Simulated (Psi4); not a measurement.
# CAM-B3LYP/6-31G(d) (spherical functions, sweep point 4) run of LiF (SMILES [Li][F])

What is the vertical singlet–triplet gap of LiF at CAM-B3LYP/6-31G* (spherical functions, sweep point 4)? 

The calculation is run with Psi4 1.11.

## (1) The structure to begin with

The species is LiF (2 atoms), meant as a singlet with charge 0. SMILES: `[Li][F]`. Geometry: relaxed at PBE0-D4/def2-TZVP.

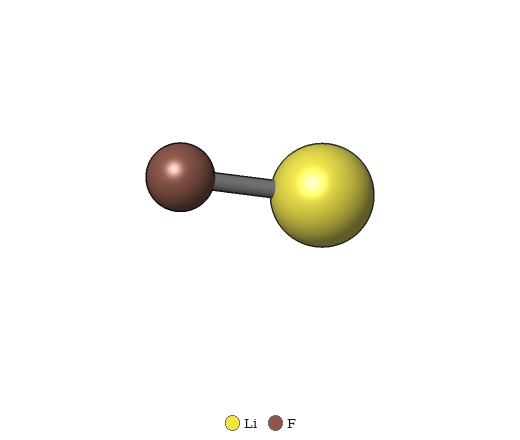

Viewed from a chosen angle; lithium yellow, fluorine brown.

## (2) The energy at CAM-B3LYP/6-31G(d) (spherical functions, sweep point 4)

calc.inp

```
memory 1600 MB

molecule {
  0 1
  Li    -1.25559073     0.41265949    -0.65186103
  F      1.25559073    -0.41265949     0.65186103
  units bohr
  symmetry c1
}

set basis 6-31G*
set reference rks
set puream true
set scf_type pk
set dft_radial_points 99
set dft_spherical_points 590

E = energy("cam-b3lyp")
```

Launch:

```console
psi4 -i calc.inp -o calc.out -n 1
```

calc.out, cut to the lines that bear on the results:

```text
[...]
  Running in c1 symmetry.
[...]
  Nuclear repulsion =    9.160769995074576
[...]
  Multiplicity = 1
[...]
  Nalpha       = 6
  Nbeta        = 6
[...]
    Number of basis functions: 28
[...]
   @RKS iter   1:  -107.23810234956279   -4.40252e-01   2.16209e-02 ADIIS/DIIS
[...]
   @RKS iter   7:  -107.37403890537411   -2.07830e-08   4.59287e-07 DIIS
[...]
    Orbital Energies [Eh]
    ---------------------
    Doubly Occupied:
       1A    -24.595546     2A     -2.056056     3A     -1.058962
       4A     -0.345095     5A     -0.330403     6A     -0.330403
[...]
  @RKS Final Energy:  -107.37403890537411
   => Energetics <=
    Nuclear Repulsion Energy =              9.1607699950745758
    One-Electron Energy =                -169.3462960350462367
    Two-Electron Energy =                  61.9842106565246382
    DFT Exchange-Correlation Energy =      -9.1727235219270913
    Empirical Dispersion Energy =           0.0000000000000000
    VV10 Nonlocal Energy =                  0.0000000000000000
    Total Energy =                       -107.3740389053741069
[...]
 Multipole Moments:
 ------------------------------------------------------------------------------------
     Multipole            Electronic (a.u.)      Nuclear  (a.u.)        Total (a.u.)
 ------------------------------------------------------------------------------------
 L = 1.  Multiply by 2.5417464519 to convert [e a0] to [Debye]
 Dipole X            :         -0.0000000            0.0000000           -0.0000000
 Dipole Y            :          0.0000000            0.0000000            0.0000000
 Dipole Z            :         -2.9206689            0.6966421           -2.2240268
 Magnitude           :                                                    2.2240268
[...]
```

It took 3.9 s on 1 thread of Intel Xeon at 2.70GHz, shared host; peak memory 0.29 GiB.

## (3) The triplet

job.in

```
memory 1600 mb

molecule geom {
  0 3
  Li    -1.25559073     0.41265949    -0.65186103
  F      1.25559073    -0.41265949     0.65186103
  units au
  symmetry c1
}

set {
  basis 6-31G*
  reference uks
  puream true
  scf_type pk
  dft_radial_points 99
  dft_spherical_points 590
  maxiter 100
}

E = energy('cam-b3lyp')
print_variables()
```

Launch:

```console
psi4 job.in job.out -n 1
```

job.out:

```text
[...]
  Running in c1 symmetry.
[...]
  Nuclear repulsion =    9.160769995074576
[...]
  Multiplicity = 3
[...]
  Nalpha       = 7
  Nbeta        = 5
[...]
    Number of basis functions: 28
[...]
   @UKS iter   1:  -107.14025342867168   -3.42403e-01   2.65612e-03 ADIIS/DIIS
[...]
   @UKS iter   7:  -107.14379806291993   -1.01758e-07   7.52883e-07 DIIS
[...]
   @S^2 Observed:                2.001151198E+00
[...]
    Orbital Energies [Eh]
    ---------------------
    Alpha Occupied:
       1A    -24.990495     2A     -2.089294     3A     -1.427847
       4A     -0.745954     5A     -0.672643     6A     -0.657417
       7A     -0.151621
    Alpha Virtual:
       8A      0.012594     9A      0.016630    10A      0.029199
      11A      0.152794    12A      0.156679    13A      0.165685
      14A      0.243736    15A      0.478168    16A      0.478255
      17A      0.514349    18A      0.525467    19A      0.604165
      20A      1.208998    21A      1.219450    22A      1.270857
      23A      1.715231    24A      1.758415    25A      1.770401
[...]
  @UKS Final Energy:  -107.14379806291993
   => Energetics <=
    Nuclear Repulsion Energy =              9.1607699950745758
    One-Electron Energy =                -166.0460086906872448
    Two-Electron Energy =                  58.7542318351267738
    DFT Exchange-Correlation Energy =      -9.0127912024340393
    Empirical Dispersion Energy =           0.0000000000000000
    VV10 Nonlocal Energy =                  0.0000000000000000
    Total Energy =                       -107.1437980629199274
[...]
 Multipole Moments:
 ------------------------------------------------------------------------------------
     Multipole            Electronic (a.u.)      Nuclear  (a.u.)        Total (a.u.)
 ------------------------------------------------------------------------------------
 L = 1.  Multiply by 2.5417464519 to convert [e a0] to [Debye]
 Dipole X            :          0.0000000            0.0000000            0.0000000
 Dipole Y            :          0.0000000            0.0000000            0.0000000
 Dipole Z            :          0.4394750            0.6966421            1.1361172
 Magnitude           :                                                    1.1361172
[...]
```

It took 4.8 s on 1 thread of Intel Xeon at 2.70GHz, shared host; peak memory 0.29 GiB.

## (4) Outcome

Level: CAM-B3LYP/6-31G* (spherical functions, sweep point 4).

| quantity | value |
| --- | --- |
| singlet: total energy | -107.37404 Eh |
| singlet: dipole moment | 5.65 D |
| singlet: HOMO energy | -8.99 eV |
| singlet: LUMO energy | -0.66 eV |
| singlet: HOMO–LUMO gap | 8.33 eV |
| triplet: total energy | -107.14380 Eh |
| triplet: dipole moment | 2.89 D |
| triplet: HOMO energy (highest over α and β) | -4.13 eV |
| triplet: ⟨S²⟩ | 2.001 |
| vertical energy of the triplet above the singlet | 6.265 eV |

In words: At this shape the triplet lies 6.27 eV (144 kcal/mol) above the singlet.
